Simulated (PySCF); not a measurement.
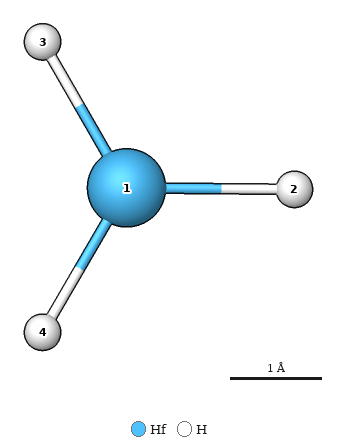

Fig. 1: The structure (ball-and-stick view, seen on its broad side; atoms are numbered from 1 in the order of the input). Sticks mark near contacts. Bond lengths as drawn: H–Hf 1.86 Å.

## Run report: HfH₃, frequency calculation

- system: HfH₃, multiplicity 2
- method: UKS-based PBE0, Hf def2-TZVP with ECP60, H def2-TZVP; non-relativistic Hamiltonian with a scalar-relativistic core potential; density fitting (PySCF 2.14.0)

Log:
```
init E= -49.677555379722
  alpha nocc = 8  HOMO = -0.202536459132459  LUMO = -0.0569780871484156
  beta  nocc = 7  HOMO = -0.292406745283102  LUMO = -0.0622105772782251
  HOMO = -0.202536459132  LUMO = -0.0622105772782  gap/eV = 3.81846
cycle= 1 E= -49.6775553797225  delta_E= -5.83e-13  |g|= 3.49e-07  |ddm|= 1.33e-06
  alpha nocc = 8  HOMO = -0.202536501604234  LUMO = -0.0569781303802145
  beta  nocc = 7  HOMO = -0.292406849826269  LUMO = -0.0622106155101267
  HOMO = -0.202536501604  LUMO = -0.0622106155101  gap/eV = 3.81846
Extra cycle  E= -49.6775553797229  delta_E= -4.05e-13  |g|= 3.03e-07  |ddm|= 1.01e-06
converged SCF energy = -49.6775553797229  <S^2> = 0.75122748  2S+1 = 2.0012271
```

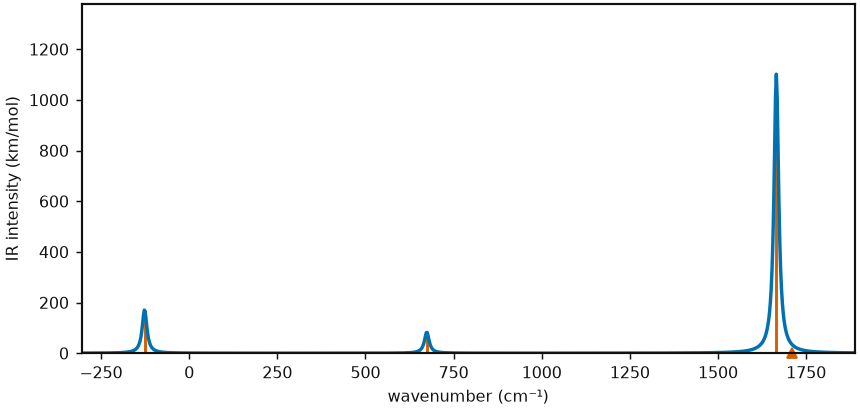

Fig. 2: Harmonic infrared spectrum, unscaled: sticks (degenerate modes added up, dark ones marked on the axis) with a Lorentzian envelope of 16 cm⁻¹ full width, scaled to the tallest stick; imaginary modes are drawn at negative wavenumbers. 6 modes from 126i to 1709 cm⁻¹, 1 imaginary beyond 8i (126i cm⁻¹): a first-order saddle point, if the geometry is stationary. The strongest line is at 1665 cm⁻¹ (1101 km/mol). All modes, in cm⁻¹ (km/mol): 126i (172), 674 (42), 674 (42), 1665 (551), 1665 (551), 1709 (0.0).

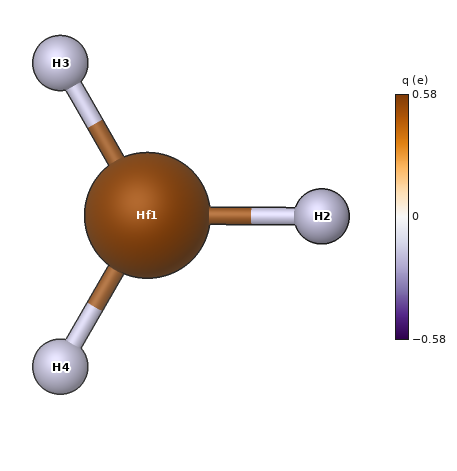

Fig. 3: Mulliken charges, as the colour of each atom (ball-and-stick view, seen on its broad side; atoms are numbered from 1 in the order of the input). By element: Hf +0.55 and H −0.18 e.

The run was set up as follows.

Input file:
```python
from pyscf import gto, scf, dft
mol = gto.M(atom='''
Hf     0.000000     0.000000     0.000000
H      0.000000     0.000000     1.861910
H      1.612461     0.000000    -0.930955
H     -1.612461     0.000000    -0.930955''',
    basis={'Hf': 'def2-TZVP', 'H': 'def2-TZVP'},
    ecp={'Hf': 'def2-TZVP'},
    charge=0, spin=1)
mf = dft.UKS(mol, xc='PBE0')
mf.grids.atom_grid = (75, 302)
aux = {'Hf': 'def2-universal-JKFIT', 'H': 'def2-universal-JKFIT'}
mf = mf.density_fit(auxbasis=aux)
mf.conv_tol = 1e-09
mf.diis_space = 10
mf.max_cycle = 60
mf.verbose = 4
mf.kernel()
```

The script is an equivalent of the set-up of the self-consistent field. The run itself was carried out by a driver, which started from the orbitals of the step before it where there was one and computed the further properties.

Launched with:
```bash
OMP_NUM_THREADS=2 python axn.py task.json out
```

Results in brief:

| quantity | value |
| --- | --- |
| outcome | converged |
| total energy | −49.677555 hartree |
| ⟨S²⟩ | 0.751 |
| zero-point energy | 0.014552 hartree |
| dipole moment | 0.00 D |
| wavenumbers, lowest and highest | 126i and 1709 cm⁻¹ |
| hardware | 2 threads of Arm Neoverse V2, 112 GiB of memory available, shared host |
| wall time | 13 s (CPU time 22 s) |
| peak memory | 0.75 GiB |
